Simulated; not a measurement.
# Nd2H3: one candidate of a structure search, part 2 of 3

Aim: relax a trial structure of Nd2H3 and see where it ends.

DFT PBE, scalar-relativistic, plane waves, PAW; 4f electrons in the core of a trivalent norm-conserving potential. The steps go on from the part before.

## (3) Rough relaxation on the coarse mesh

input.yaml

```yaml
crystal:
  lattice:
    - [2.65613642, 1.53352108, 3.70972842]
    - [-2.65613642, 1.53352108, 3.70972842]
    - [0.0, -3.06704216, 3.70972842]
  atoms:
    - { symbol: Nd, position: [0.5, 0.5, 0.5] }
    - { symbol: Nd, position: [0.0, 0.0, 0.0] }
    - { symbol: H, position: [0.0, 0.0, 0.5] }
    - { symbol: H, position: [0.5, 0.0, 0.0] }
    - { symbol: H, position: [0.0, 0.5, 0.0] }
basis:
  ecutwfc: 660
kpoints:
  mp_grid: { grid: [6, 6, 6] }
hamiltonian:
  xc: pbe
  pseudopotentials:
    kind: paw
    paw: { Nd: "pseudopotentials/pbe/nc/lanthanide_3plus/Nd.nc.paw" }
scf:
  occupations: { method: gaussian, width: 0.1 }
  lower_state_search: "off"
output:
  forces: true
  stress: true
  eigenvalues: true
relax:
  adjacent_minimum: "off"
  f_tol: 0.04
  max_steps: 70
  cell: { stress_tol: 0.4 }
```

The run is started by

```bash
$ dft run input.yaml --threads 1 --pin off --max-ram 2560MiB --backend cpu --events-out ev --progress --plain --runs-dir out
```

What it wrote:

```text
Warning: RAYON_NUM_THREADS=1 ignored (pool sized by the plan → 1); use --threads N
Nd: read from a norm-conserving record beside PAW files; such a site has no one-centre terms, and under a hybrid no exact exchange with its core (scaled_semilocal), whatever hamiltonian.pseudopotentials.frozen_core_exchange says
Engine: dft, aarch64-unknown-linux-gnu
Pseudopotentials: kind: paw
Pseudopotential: Nd, nc, valence charge 11, recommended cutoff 653.07327 eV (normal), <dir>
Pseudopotential: H, paw, valence charge 1, recommended cutoff 420 eV (normal), H.paw
Functional definition: PBE
  parameter kappa = 0.804
  parameter beta = 0.06672455060314922
  exchange = pbe_x(kappa = kappa, mu = beta*pi^2/3)
  correlation = pbe_c(beta = beta)
Crystal: 5 atoms, lattice volume = 90.664 Å³
Basis set: ecut = 660 eV, 3453 PW (Γ), exchange–correlation on 90×90×90 points (8 copies of the dense FFT grid, shifted against one another)
Bands: 18, of which v1, the nominal top of the filled ones, is band 13 counted from 1 (12 counted from 0)
Symmetry: 12 space group operations
Space group: R-3m (ITA 166), of the structure as read, at distance tolerance 4.5e-5 Å
k-points: 32 of 216
Non-local potential: Nd, projectors of the file, l = 0: 2, l = 1: 2, l = 2: 2, l = 3: 1
Non-local potential: H, projectors of the file, l = 0: 2, l = 1: 1
PAW form: soft (Blöchl's): semilocal exchange-correlation on the pseudo side does not see the compensation charge
PAW one-centre angular grid: H, 110 points (default); XC on 64 Gauss nodes
Initial density: superposition of atomic densities (chi_scale 0.1, normalization cell, long waves kept (reshape's long-wave potential 0.00 eV rms))
Initial wavefunctions: pseudopotential atomic-orbital guess
Functional: x = pbe(κ = 0.804, μ = 0.2195149727645171), c = pbe(β = 0.06672455060314922)
SCF iter   1: F=—  HF=-2128.897782 eV  |F-HF|=—  |Δ(HF+E_count)|=         —  Δρ=4.28e-2  dr2=2.15e0  ethr=3.10e-3  ⟨swp⟩=5.0  Hψ=2422  notcnv=0
preconditioner: auto → Kerker (q_TF=auto, 2.201 Å⁻¹)  [metal: Δε(μ)=0.011 eV  Ē_g=5.253 eV  σ=0.100 eV  W_gap=0.06  n_scr=14 (ndim 8)  ℏωp=11.7 eV  f_vac=0.000  D(μ)=5.13/eV (n_scr^D=56)]
SCF iter   2: F=—  HF=-2128.380059 eV  |F-HF|=—  |Δ(HF+E_count)|=   5.18e-1  Δρ=2.16e-2  dr2=6.70e-1  ethr=3.10e-3  ⟨swp⟩=2.1  Hψ=1058  notcnv=0  defer=15
SCF iter   3: F=—  HF=-2128.162548 eV  |F-HF|=—  |Δ(HF+E_count)|=   2.18e-1  Δρ=4.25e-3  dr2=1.65e-2  ethr=2.68e-3  ⟨swp⟩=2.9  Hψ=978  notcnv=0  defer=15
SCF iter   4: F=—  HF=-2128.163174 eV  |F-HF|=—  |Δ(HF+E_count)|=   6.26e-4  Δρ=8.93e-4  dr2=1.11e-3  ethr=6.61e-5  ⟨swp⟩=2.8  Hψ=1220  notcnv=0  defer=14
SCF iter   5: F=—  HF=-2128.163001 eV  |F-HF|=—  |Δ(HF+E_count)|=   1.73e-4  Δρ=2.31e-4  dr2=5.98e-5  ethr=4.44e-6  ⟨swp⟩=2.0  Hψ=719  notcnv=0  defer=14
SCF iter   6: F=—  HF=-2128.163077 eV  |F-HF|=—  |Δ(HF+E_count)|=   7.59e-5  Δρ=3.11e-5  dr2=8.11e-7  ethr=2.39e-7  ⟨swp⟩=2.1  Hψ=874  notcnv=0  defer=14
SCF iter   7: F=-2128.163078 eV  HF=-2128.163078 eV  |F-HF|=2.89e-8  |Δ(HF+E_count)|=   7.25e-7  Δρ=6.37e-6  dr2=3.10e-8  ethr=4.00e-10  ⟨swp⟩=9.3  Hψ=3156  notcnv=0
SCF 1 converged in 7 iterations: F = -2128.163078 eV  dr2 = 3.10e-8
relax step   1: F+E_penalty+E_count = -2128.16307769 eV  Δ(F+E_penalty+E_count) = +0.000e0 eV  max|allowed force component| = 1.378e-29 eV/Å  Δτ_max = 0.0000 Å  P = -4.289 GPa  Ω = 90.664 Å³  (7 SCF iters, dr2 threshold 1.00e-7 eV, accepted)
Crystal: 5 atoms, lattice volume = 78.218 Å³
Basis set: ecut = 660 eV, 3033 PW (Γ), exchange–correlation on 90×90×90 points (8 copies of the dense FFT grid, shifted against one another)
Initial density: handed on by an earlier stage of this run
Initial wavefunctions: those handed on with the density
iter 1 solved again at ethr=2.84e-4 eV; its pass at ethr=3.10e-3 eV (dr2=7.11e-2 eV) is discarded
SCF iter   1: F=—  HF=-2128.293084 eV  |F-HF|=—  |Δ(HF+E_count)|=         —  Δρ=8.81e-3  dr2=6.84e-2  ethr=2.84e-4  ⟨swp⟩=1.0  Hψ=4275  notcnv=0
preconditioner: auto → Kerker (q_TF=auto, 2.256 Å⁻¹)  [metal: Δε(μ)=0.019 eV  Ē_g=5.196 eV  σ=0.100 eV  W_gap=0.10  n_scr=14 (ndim 8)  ℏωp=12.6 eV  f_vac=0.000  D(μ)=3.65/eV (n_scr^D=26)]
SCF iter   2: F=—  HF=-2128.277056 eV  |F-HF|=—  |Δ(HF+E_count)|=   1.60e-2  Δρ=4.71e-3  dr2=2.30e-2  ethr=2.74e-4  ⟨swp⟩=1.2  Hψ=588  notcnv=0
SCF iter   3: F=—  HF=-2128.270428 eV  |F-HF|=—  |Δ(HF+E_count)|=   6.63e-3  Δρ=1.05e-3  dr2=9.39e-4  ethr=9.20e-5  ⟨swp⟩=3.0  Hψ=1035  notcnv=0
SCF iter   4: F=—  HF=-2128.270335 eV  |F-HF|=—  |Δ(HF+E_count)|=   9.28e-5  Δρ=3.09e-4  dr2=1.54e-4  ethr=3.76e-6  ⟨swp⟩=2.8  Hψ=1034  notcnv=0
SCF iter   5: F=—  HF=-2128.270370 eV  |F-HF|=—  |Δ(HF+E_count)|=   3.44e-5  Δρ=1.02e-4  dr2=3.99e-6  ethr=6.18e-7  ⟨swp⟩=2.5  Hψ=789  notcnv=0
SCF iter   6: F=-2128.270370 eV  HF=-2128.270370 eV  |F-HF|=5.99e-9  |Δ(HF+E_count)|=   6.29e-7  Δρ=1.12e-5  dr2=8.06e-8  ethr=2.00e-9  ⟨swp⟩=7.7  Hψ=3162  notcnv=0
SCF 2 converged in 6 iterations: F = -2128.270370 eV  dr2 = 8.06e-8
relax step   2: F+E_penalty+E_count = -2128.27037046 eV  Δ(F+E_penalty+E_count) = -1.073e-1 eV  max|allowed force component| = 1.367e-30 eV/Å  Δτ_max = 0.0000 Å  P = +2.312 GPa  Ω = 78.218 Å³  energy of the carried Pulay correction = +3.077e-4 eV  (6 SCF iters, dr2 threshold 5.00e-7 eV, accepted)
Crystal: 5 atoms, lattice volume = 82.103 Å³
Basis set: ecut = 660 eV, 3177 PW (Γ), exchange–correlation on 90×90×90 points (8 copies of the dense FFT grid, shifted against one another)
iter 1 solved again at ethr=4.40e-5 eV; its pass at ethr=3.10e-3 eV (dr2=1.10e-2 eV) is discarded
SCF iter   1: F=—  HF=-2128.301520 eV  |F-HF|=—  |Δ(HF+E_count)|=         —  Δρ=3.30e-3  dr2=1.17e-2  ethr=4.40e-5  ⟨swp⟩=2.0  Hψ=4118  notcnv=0
preconditioner: auto → Kerker (q_TF=auto, 2.238 Å⁻¹)  [metal: Δε(μ)=0.043 eV  Ē_g=4.888 eV  σ=0.100 eV  W_gap=0.23  n_scr=14 (ndim 8)  ℏωp=12.3 eV  f_vac=0.000  D(μ)=3.74/eV (n_scr^D=26)]
SCF iter   2: F=—  HF=-2128.298896 eV  |F-HF|=—  |Δ(HF+E_count)|=   2.62e-3  Δρ=1.81e-3  dr2=4.32e-3  ethr=4.40e-5  ⟨swp⟩=1.2  Hψ=588  notcnv=0
SCF iter   3: F=—  HF=-2128.297878 eV  |F-HF|=—  |Δ(HF+E_count)|=   1.02e-3  Δρ=5.54e-4  dr2=2.33e-4  ethr=1.73e-5  ⟨swp⟩=2.0  Hψ=727  notcnv=0
SCF iter   4: F=—  HF=-2128.297952 eV  |F-HF|=—  |Δ(HF+E_count)|=   7.46e-5  Δρ=3.85e-4  dr2=1.23e-4  ethr=9.33e-7  ⟨swp⟩=2.8  Hψ=980  notcnv=0
SCF iter   5: F=—  HF=-2128.297915 eV  |F-HF|=—  |Δ(HF+E_count)|=   3.74e-5  Δρ=8.93e-5  dr2=7.21e-6  ethr=4.94e-7  ⟨swp⟩=2.0  Hψ=677  notcnv=0
SCF iter   6: F=-2128.297913 eV  HF=-2128.297913 eV  |F-HF|=6.03e-9  |Δ(HF+E_count)|=   1.80e-6  Δρ=9.74e-6  dr2=7.19e-8  ethr=2.00e-9  ⟨swp⟩=5.3  Hψ=2991  notcnv=0
SCF 3 converged in 6 iterations: F = -2128.297913 eV  dr2 = 7.19e-8
relax step   3: F+E_penalty+E_count = -2128.29791315 eV  Δ(F+E_penalty+E_count) = -2.754e-2 eV  max|allowed force component| = 2.679e-29 eV/Å  Δτ_max = 0.0000 Å  P = -0.302 GPa  Ω = 82.103 Å³  energy of the carried Pulay correction = +2.077e-4 eV  (6 SCF iters, dr2 threshold 5.00e-7 eV, accepted)
Crystal: 5 atoms, lattice volume = 81.795 Å³
Basis set: ecut = 660 eV, 3153 PW (Γ), exchange–correlation on 90×90×90 points (8 copies of the dense FFT grid, shifted against one another)
iter 1 solved again at ethr=8.83e-7 eV; its pass at ethr=3.10e-3 eV (dr2=2.21e-4 eV) is discarded
SCF iter   1: F=—  HF=-2128.301690 eV  |F-HF|=—  |Δ(HF+E_count)|=         —  Δρ=4.01e-4  dr2=1.88e-4  ethr=8.83e-7  ⟨swp⟩=3.2  Hψ=4293  notcnv=0
preconditioner: auto → Kerker (q_TF=auto, 2.239 Å⁻¹)  [metal: Δε(μ)=0.054 eV  Ē_g=4.944 eV  σ=0.100 eV  W_gap=0.28  n_scr=14 (ndim 8)  ℏωp=12.3 eV  f_vac=0.000  D(μ)=3.61/eV (n_scr^D=26)]
SCF iter   2: F=—  HF=-2128.301674 eV  |F-HF|=—  |Δ(HF+E_count)|=   1.61e-5  Δρ=2.44e-4  dr2=7.26e-5  ethr=7.53e-7  ⟨swp⟩=1.5  Hψ=593  notcnv=0
SCF iter   3: F=—  HF=-2128.301670 eV  |F-HF|=—  |Δ(HF+E_count)|=   3.34e-6  Δρ=3.64e-5  dr2=1.55e-6  ethr=2.90e-7  ⟨swp⟩=2.1  Hψ=739  notcnv=0
SCF iter   4: F=-2128.301671 eV  HF=-2128.301671 eV  |F-HF|=1.06e-10  |Δ(HF+E_count)|=   3.65e-7  Δρ=8.32e-6  dr2=6.63e-8  ethr=2.00e-9  ⟨swp⟩=7.2  Hψ=2988  notcnv=0
SCF 4 converged in 4 iterations: F = -2128.301671 eV  dr2 = 6.63e-8
relax step   4: F+E_penalty+E_count = -2128.30167069 eV  Δ(F+E_penalty+E_count) = -3.758e-3 eV  max|allowed force component| = 3.570e-30 eV/Å  Δτ_max = 0.0000 Å  P = -0.144 GPa  Ω = 81.795 Å³  energy of the carried Pulay correction = +2.162e-4 eV  (4 SCF iters, dr2 threshold 5.00e-7 eV, accepted)
Crystal: 5 atoms, lattice volume = 81.019 Å³
Basis set: ecut = 660 eV, 3129 PW (Γ), exchange–correlation on 90×90×90 points (8 copies of the dense FFT grid, shifted against one another)
iter 1 solved again at ethr=1.83e-5 eV; its pass at ethr=3.10e-3 eV (dr2=4.57e-3 eV) is discarded
SCF iter   1: F=—  HF=-2128.306353 eV  |F-HF|=—  |Δ(HF+E_count)|=         —  Δρ=1.87e-3  dr2=4.49e-3  ethr=1.83e-5  ⟨swp⟩=2.2  Hψ=4482  notcnv=0
preconditioner: auto → Kerker (q_TF=auto, 2.243 Å⁻¹)  [metal: Δε(μ)=0.029 eV  Ē_g=4.991 eV  σ=0.100 eV  W_gap=0.16  n_scr=14 (ndim 8)  ℏωp=12.4 eV  f_vac=0.000  D(μ)=3.58/eV (n_scr^D=26)]
SCF iter   2: F=—  HF=-2128.305985 eV  |F-HF|=—  |Δ(HF+E_count)|=   3.68e-4  Δρ=1.18e-3  dr2=1.84e-3  ethr=1.80e-5  ⟨swp⟩=1.3  Hψ=588  notcnv=0
SCF iter   3: F=—  HF=-2128.305856 eV  |F-HF|=—  |Δ(HF+E_count)|=   1.29e-4  Δρ=1.80e-4  dr2=4.21e-5  ethr=7.38e-6  ⟨swp⟩=2.1  Hψ=748  notcnv=0
SCF iter   4: F=—  HF=-2128.305908 eV  |F-HF|=—  |Δ(HF+E_count)|=   5.20e-5  Δρ=3.85e-5  dr2=1.83e-6  ethr=1.68e-7  ⟨swp⟩=2.4  Hψ=922  notcnv=0
SCF iter   5: F=-2128.305908 eV  HF=-2128.305908 eV  |F-HF|=1.15e-8  |Δ(HF+E_count)|=   1.11e-7  Δρ=1.14e-5  dr2=1.26e-7  ethr=1.68e-9  ⟨swp⟩=7.3  Hψ=3124  notcnv=0
SCF 5 converged in 5 iterations: F = -2128.305908 eV  dr2 = 1.26e-7
relax step   5: F+E_penalty+E_count = -2128.30590784 eV  Δ(F+E_penalty+E_count) = -4.237e-3 eV  max|allowed force component| = 6.311e-30 eV/Å  Δτ_max = 0.0000 Å  P = +0.266 GPa  Ω = 81.019 Å³  energy of the carried Pulay correction = +2.397e-4 eV  (5 SCF iters, dr2 threshold 4.19e-7 eV, accepted)
Basis set: ecut = 660 eV, 3129 PW (Γ), exchange–correlation on 80×80×80 points (8 copies of the dense FFT grid, shifted against one another)
Initial wavefunctions: pseudopotential atomic-orbital guess (no wavefunctions were taken with the density)
iter 1 solved again at ethr=2.98e-8 eV; its pass at ethr=3.10e-3 eV (dr2=7.44e-6 eV) is discarded
SCF iter   1: F=—  HF=-2128.305480 eV  |F-HF|=—  |Δ(HF+E_count)|=         —  Δρ=6.63e-5  dr2=3.07e-7  ethr=2.98e-8  ⟨swp⟩=5.0  Hψ=4592  notcnv=0
preconditioner: auto → Kerker (q_TF=auto, 2.243 Å⁻¹)  [metal: Δε(μ)=0.022 eV  Ē_g=4.993 eV  σ=0.100 eV  W_gap=0.12  n_scr=14 (ndim 8)  ℏωp=12.4 eV  f_vac=0.000  D(μ)=3.60/eV (n_scr^D=26)]
SCF iter   2: F=—  HF=-2128.305481 eV  |F-HF|=—  |Δ(HF+E_count)|=   5.15e-7  Δρ=3.47e-5  dr2=1.12e-7  ethr=1.23e-9  ⟨swp⟩=2.6  Hψ=1007  notcnv=0
SCF iter   3: F=—  HF=-2128.305482 eV  |F-HF|=—  |Δ(HF+E_count)|=   6.71e-7  Δρ=2.88e-6  dr2=5.29e-9  ethr=4.48e-10  ⟨swp⟩=2.0  Hψ=981  notcnv=0
SCF iter   4: F=-2128.305482 eV  HF=-2128.305482 eV  |F-HF|=1.18e-11  |Δ(HF+E_count)|=   2.76e-9  Δρ=3.33e-7  dr2=8.95e-11  ethr=1.28e-11  ⟨swp⟩=6.2  Hψ=2445  notcnv=0
SCF 6 converged in 4 iterations: F = -2128.305482 eV  dr2 = 8.95e-11
relax step   6: F+E_penalty+E_count = -2128.30548163 eV  Δ(F+E_penalty+E_count) = +4.262e-4 eV  max|allowed force component| = 1.069e-28 eV/Å  Δτ_max = 0.0000 Å  P = +0.269 GPa  Ω = 81.019 Å³  stress off target by 4.00e-1 GPa  SCF on the basis re-selected at this cell (its energy is not comparable with the rows above)  (4 SCF iters)
basis re-selected at this cell: Δ(F+E_penalty+E_count) = +4.262e-4 eV, ΔP = +0.003 GPa vs the last step (what re-selecting the basis moved, of the pressure what is left beyond the Pulay correction that the steps carried, after the strain that the cell walked since its last selection, with what the two solves' SCF thresholds leave and, on support functions, any second-order correction that the steps lacked; it is no measure of the basis error at this ecutwfc). The dense FFT grid was sized anew with the basis: this SCF ran on 40×40×40 points, the steps before it on 45×45×45, so part of this shift can come from that change (see relax.cell in the input reference). This SCF's stress stands 4.00e-1 GPa from its target on what of the cell is left free (relax.cell.stress_tol is 4.00e-1 GPa) and its largest allowed force component is 1.07e-28 eV/Å (relax.f_tol is 4.00e-2 eV/Å): not within both, so this SCF does not close the relaxation
Crystal: 5 atoms, lattice volume = 81.460 Å³
Basis set: ecut = 660 eV, 3147 PW (Γ), exchange–correlation on 80×80×80 points (8 copies of the dense FFT grid, shifted against one another)
iter 1 solved again at ethr=1.37e-6 eV; its pass at ethr=3.10e-3 eV (dr2=3.43e-4 eV) is discarded
SCF iter   1: F=—  HF=-2128.307054 eV  |F-HF|=—  |Δ(HF+E_count)|=         —  Δρ=5.67e-4  dr2=3.41e-4  ethr=1.37e-6  ⟨swp⟩=3.1  Hψ=4367  notcnv=0
preconditioner: auto → Kerker (q_TF=auto, 2.241 Å⁻¹)  [metal: Δε(μ)=0.034 eV  Ē_g=4.960 eV  σ=0.100 eV  W_gap=0.19  n_scr=14 (ndim 8)  ℏωp=12.3 eV  f_vac=0.000  D(μ)=3.47/eV (n_scr^D=26)]
SCF iter   2: F=—  HF=-2128.307023 eV  |F-HF|=—  |Δ(HF+E_count)|=   3.14e-5  Δρ=3.41e-4  dr2=1.30e-4  ethr=1.36e-6  ⟨swp⟩=1.3  Hψ=585  notcnv=0
SCF iter   3: F=—  HF=-2128.307017 eV  |F-HF|=—  |Δ(HF+E_count)|=   6.12e-6  Δρ=5.21e-5  dr2=3.14e-6  ethr=5.19e-7  ⟨swp⟩=2.0  Hψ=735  notcnv=0
SCF iter   4: F=-2128.307017 eV  HF=-2128.307017 eV  |F-HF|=9.31e-9  |Δ(HF+E_count)|=   6.59e-7  Δρ=1.18e-5  dr2=1.38e-7  ethr=1.60e-9  ⟨swp⟩=7.8  Hψ=3225  notcnv=0
SCF 7 converged in 4 iterations: F = -2128.307017 eV  dr2 = 1.38e-7
relax step   7: F+E_penalty+E_count = -2128.30701738 eV  Δ(F+E_penalty+E_count) = -1.536e-3 eV  max|allowed force component| = 2.693e-29 eV/Å  Δτ_max = 0.0000 Å  P = +0.002 GPa  Ω = 81.460 Å³  energy of the carried Pulay correction = -1.270e-5 eV  (4 SCF iters, dr2 threshold 4.00e-7 eV, accepted)
iter 1 solved again at ethr=3.12e-8 eV; its pass at ethr=3.10e-3 eV (dr2=7.79e-6 eV) is discarded
SCF iter   1: F=—  HF=-2128.307026 eV  |F-HF|=—  |Δ(HF+E_count)|=         —  Δρ=1.43e-5  dr2=1.40e-7  ethr=3.12e-8  ⟨swp⟩=5.2  Hψ=4622  notcnv=0
preconditioner: auto → Kerker (q_TF=auto, 2.241 Å⁻¹)  [metal: Δε(μ)=0.035 eV  Ē_g=4.962 eV  σ=0.100 eV  W_gap=0.19  n_scr=14 (ndim 8)  ℏωp=12.3 eV  f_vac=0.000  D(μ)=3.47/eV (n_scr^D=26)]
SCF iter   2: F=—  HF=-2128.307026 eV  |F-HF|=—  |Δ(HF+E_count)|=   6.84e-7  Δρ=8.85e-6  dr2=7.48e-8  ethr=5.61e-10  ⟨swp⟩=1.8  Hψ=764  notcnv=0
SCF iter   3: F=-2128.307027 eV  HF=-2128.307027 eV  |F-HF|=1.47e-8  |Δ(HF+E_count)|=   1.23e-7  Δρ=1.86e-6  dr2=1.94e-9  ethr=1.28e-11  ⟨swp⟩=5.4  Hψ=3215  notcnv=0
SCF 8 converged in 3 iterations: F = -2128.307027 eV  dr2 = 1.94e-9
relax step   8: F+E_penalty+E_count = -2128.30702654 eV  Δ(F+E_penalty+E_count) = -9.165e-6 eV  max|allowed force component| = 2.729e-29 eV/Å  Δτ_max = 0.0000 Å  P = +0.002 GPa  Ω = 81.460 Å³  stress off target by 4.91e-2 GPa  SCF on the basis re-selected at this cell (its energy is not comparable with the rows above)  (3 SCF iters)
basis re-selected at this cell: Δ(F+E_penalty+E_count) = -9.165e-6 eV, ΔP = -0.000 GPa vs the last step (what re-selecting the basis moved, of the pressure what is left beyond the Pulay correction that the steps carried, after the strain that the cell walked since its last selection, with what the two solves' SCF thresholds leave and, on support functions, any second-order correction that the steps lacked; it is no measure of the basis error at this ecutwfc). This SCF's stress stands 4.91e-2 GPa from its target on what of the cell is left free (relax.cell.stress_tol is 4.00e-1 GPa) and its largest allowed force component is 2.73e-29 eV/Å (relax.f_tol is 4.00e-2 eV/Å): within both
SCF converged after 3 iterations
Free energy (F): -2128.307027 eV
Harris-Foulkes:  -2128.307027 eV  (|F-HF|=1.47e-8)
Internal energy: -2128.289686 eV  (E = F + TS)
E sigma→0 (E₀):  -2128.298357 eV
Entropy (-TS):   -0.017340 eV (-3.468 meV/atom)
Fermi energy:    9.259786 eV
--- Per-component energies (eV) ---
  E_band       = -176.550711
  E_kinetic    = 521.799856
  E_local      = -959.210971  (includes V_loc(G=0)·N_el)
  E_nonlocal   = 108.827084
  E_hartree    = 274.296570
  E_xc         = -536.039233
  E_vxc        = -394.737739  (∫ρ·V_xc dr)
  E_paw        = -1.470613  (= ΣΔE_a)
  E_vpaw       = -1.821722  (= ΣTr[D̂ρ^β])
  E_aug_tail   = -0.000005  (compensation charges beyond the density's cutoff)
  E_ewald      = -1536.492374
  E_smearing   = -0.017340  (= −TS)
  E_closure    = -0.000000  (closes the sum)
  Σ components = -2128.307027   (vs F -2128.307027, Δ=0.00e0)
--- Forces (eV/Å), atoms counted from 1 ---
  atom   1  Nd     0.00000000     0.00000000     0.00000000
  atom   2  Nd     0.00000000    -0.00000000    -0.00000000
  atom   3  H     -0.00000000    -0.00000000     0.00000000
  atom   4  H      0.00000000     0.00000000     0.00000000
  atom   5  H     -0.00000000    -0.00000000     0.00000000
  max |Σ_I F_I| component: 3.19e-29 eV/Å
--- Stress (GPa, compression-positive) ---
        0.027256      -0.000000       0.000000
       -0.000000       0.027256       0.000000
        0.000000       0.000000      -0.049074
  P = ⅓ Tr σ = 0.0018 GPa (0.018 kbar)
--- Band table (eV; the first three rows and the last of 32) ---
  k-point 0: bands = ["-28.9869", "-28.5778", "-10.3160", "-10.3160", "-10.2083", "-9.5291", "-9.5209", "-9.5209", "2.6301", "5.0247", "5.0247", "8.0917", "8.4648", "8.4648", "13.7508", "14.2884", "14.2884", "14.3306"]
  k-point 1: bands = ["-28.9764", "-28.5875", "-10.2884", "-10.2760", "-10.1849", "-9.5986", "-9.5770", "-9.5730", "2.9744", "5.1469", "5.2364", "8.3234", "8.7101", "8.7257", "13.2951", "13.3807", "13.9758", "14.3270"]
  k-point 2: bands = ["-28.9537", "-28.6087", "-10.2109", "-10.1686", "-10.1201", "-9.7723", "-9.7166", "-9.6801", "3.8163", "5.3513", "5.7436", "8.9470", "9.4497", "9.5049", "11.8409", "11.8530", "12.6517", "12.6930"]
  k-point 31: bands = ["-28.9403", "-28.6170", "-10.1240", "-10.0765", "-10.0765", "-9.8808", "-9.8625", "-9.8625", "4.3607", "6.5095", "6.5095", "8.2982", "10.2551", "10.2551", "11.5963", "11.5963", "11.7187", "11.7187"]
--- Relaxed structure (6 steps of the walk, 6 accepted, 2 SCFs on fresh bases) ---
  F+E_penalty+E_count = -2128.30702654 eV   max|allowed force component| = 2.729e-29 eV/Å   (the final SCF, on the basis selected at the relaxed cell)
  cell:  # Å, volume = 81.4604 Å³
    - [2.506341983006655, 1.447037218570153, 3.74347820094646]
    - [-2.506341983006655, 1.447037218570153, 3.74347820094646]
    - [-2.2493871949212135e-17, -2.894074437140306, 3.74347820094646]
  atoms:
    - { symbol: Nd, position: [0.5000000000000001, 0.5000000000000001, 0.5000000000000001] }
    - { symbol: Nd, position: [-1.4155938424317492e-34, -1.240364488266202e-34, 2.418802021969307e-35] }
    - { symbol: H, position: [0.0, 0.0, 0.5] }
    - { symbol: H, position: [0.5, 2.7755575615628914e-17, 0.0] }
    - { symbol: H, position: [2.7755575615628914e-17, 0.5, 0.0] }
```

It took 43 s on 1 thread of Arm Neoverse V1, shared host; peak memory 0.38 GiB.

The steps of the relaxation:

```
step  energy from step 1 (eV/cell)  largest force component (eV/Å)  pressure (GPa)  volume (Å³)
   1                        0.0000                          0.0000           -4.29        90.66
   2                       -0.1073                          0.0000            2.31        78.22
   3                       -0.1348                          0.0000           -0.30        82.10
   4                       -0.1386                          0.0000           -0.14        81.79
   5                       -0.1428                          0.0000            0.27        81.02
   6                       -0.1424                          0.0000            0.27        81.02
   7                       -0.1439                          0.0000            0.00        81.46
   8                       -0.1439                          0.0000            0.00        81.46
```

Step 1 is the start. Steps 6, 8 each repeat the geometry before them on a plane-wave basis chosen anew, so the energy can jump there without any move.

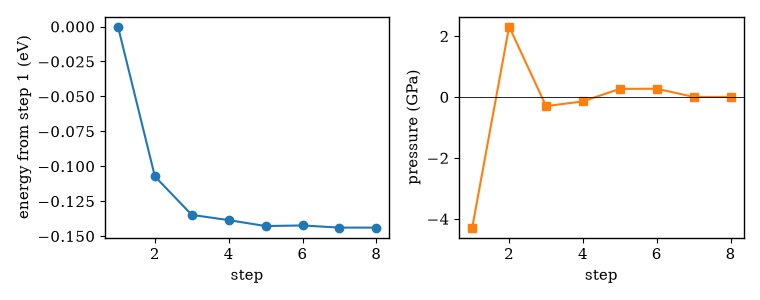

Energy and pressure along the relaxation.

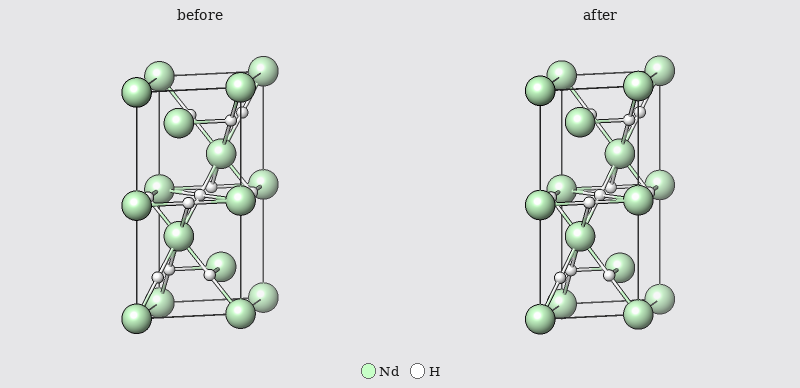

Before and after, at one scale.

Lengths and angles in the start's conventional setting:

|  | before | after | change |
| --- | --- | --- | --- |
| a (Å) | 5.312 | 5.013 | -5.6 % |
| b (Å) | 5.312 | 5.013 | -5.6 % |
| c (Å) | 11.129 | 11.230 | +0.9 % |
| volume (Å³/atom) | 18.13 | 16.29 | -10.2 % |
| shortest distance (Å) | 2.407 | 2.366 | -1.7 % |
| space group (0.01 Å) | R-3m | R-3m | same |

The run keeps the 12 symmetry operations of the start, so it could not have lowered the symmetry.

[end of part 2 of 3]
